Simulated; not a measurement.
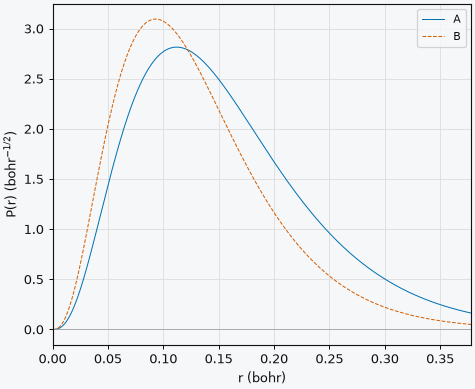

Two nuclei with the same 46 electrons, [Kr] 4d10, were computed: Hs⁶²⁺; Np⁴⁷⁺. Computed with the in-house radial solver: scalar-relativistic Kohn-Sham, PBE, spin-polarised, spherical densities, point nucleus.

The plot shows P(r) = r R(r) of the 3d up orbital in both runs (large components where relativistic).

> Assign A and B.

A is Np⁴⁷⁺ (⟨r⟩ = 0.135 bohr, eigenvalue −5858 eV); B is Hs⁶²⁺ (⟨r⟩ = 0.112 bohr, eigenvalue −9092 eV). The larger nuclear charge pulls the orbital in.

Of two timed runs behind this, the shorter needed 0.48 s of wall time and the longer 0.5 s, on one thread (processor not recorded).
